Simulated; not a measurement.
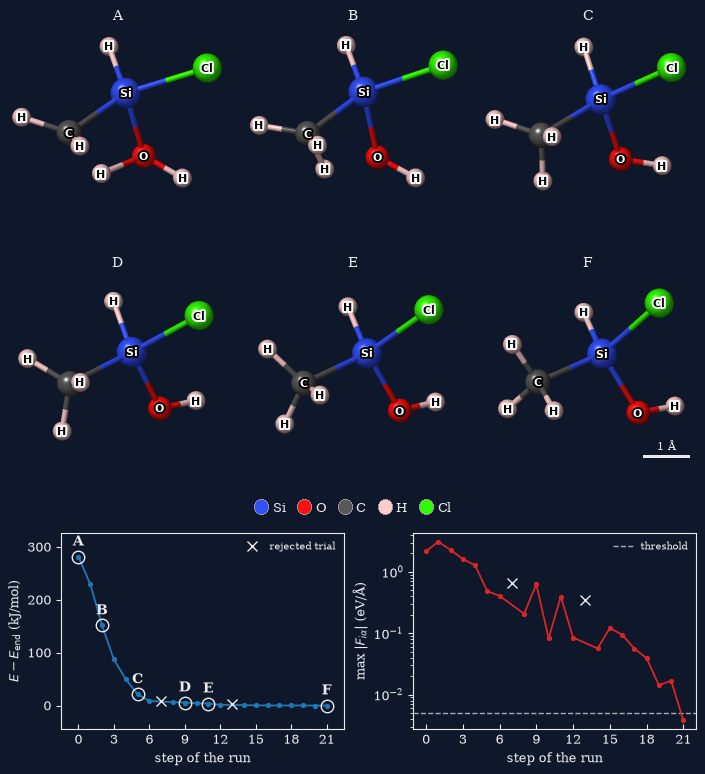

Frames of a relaxation of CH5ClOSi (started from a transition state, displaced along its imaginary mode), marked on the history of the run. The picture is a ball-and-stick view, seen from a free direction.

Theory: RKS PBE0-D4/def2-TZVP. (force threshold 0.005 eV/Å; at most 200 steps)

> Describe the path.

The atom that moves furthest after the best rigid fit is an H atom (1.47 Å). Largest moves by element: H 1.47 Å, O 0.60 Å, Cl 0.52 Å, Si 0.36 Å, C 0.10 Å. Near-neighbour distances that change, for instance: H–O 1.305 → 3.047 Å, H–Si 1.859 → 2.447 Å, C–H 1.529 → 1.093 Å, O–Si 1.699 → 1.637 Å. New bonds form, among them: C–H (1.53 → 1.09 Å). Bond angles that change, for instance: O–Si–C 92.3° → 107.5°, C–Si–Cl 121.8° → 109.9°, C–Si–H 121.4° → 113.3°. Among other motions, groups turn about O–Si by about 65°. The energy falls by 281.7 kJ/mol in 19 accepted moves (21 points after the start). The largest force component goes from 2.2 to 0.0038 eV/Å. The line search rejected the trial steps at points 7, 13 of the run, counted from 0. From step 0 to 2: an H atom moves most (0.34 Å), energy −130.2 kJ/mol. From step 2 to 5: an H atom moves most (0.59 Å), energy −130.2 kJ/mol. From step 5 to 9: an H atom moves most (0.38 Å), energy −15.6 kJ/mol. From step 9 to 11: H atoms move most (0.34 Å), energy −1.94 kJ/mol. From step 11 to 21: H atoms move most (0.42 Å), energy −3.74 kJ/mol.

Cost: the PBE0-D4/def2-TZVP run behind this (9 atoms in its input) took 51 s (wall time) on 4 threads of Arm Neoverse V2. Command: `dft run in.yaml --threads 4 --pin off --events-out ev --progress --plain --max-ram 9574MiB`. The host was shared with other jobs. The program was a development build.
